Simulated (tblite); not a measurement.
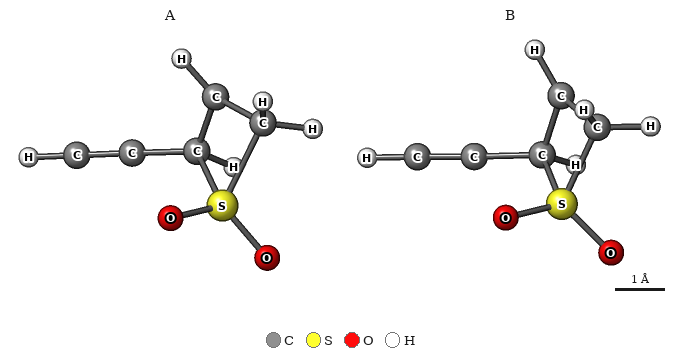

Two geometries of C5H5O2S (multiplicity 2), drawn at one scale. One is the start of a relaxation, the other its converged end. Style: ball-and-stick. Shown at a tilt.

Theory: GFN2-xTB geometry optimisation, gas phase (tblite). 

Which geometry has the lower energy?

Structure A is the relaxed one. An H atom moves most after the best rigid fit: 0.45 Å. By element the largest moves are H 0.45 Å, C 0.20 Å, O 0.20 Å, S 0.11 Å. Among the contacts that change: C–S 1.789 → 1.958 Å, C–S 1.770 → 1.903 Å, O–S 1.458 → 1.436 Å, C–C 1.438 → 1.422 Å. Bond angles that change, for instance: S–C–H 110.7° → 99.2°, S–C–H 113.2° → 104.7°, C–C–C 98.3° → 106.5°. Over 65 geometry steps the energy falls by 8.78 kcal/mol.

Time and hardware: the GFN2-xTB geometry optimisation behind this (13 atoms in its input) took 0.31 s on one thread of Arm Neoverse V2, with a peak memory of 0.18 GiB. The host was shared with other jobs.
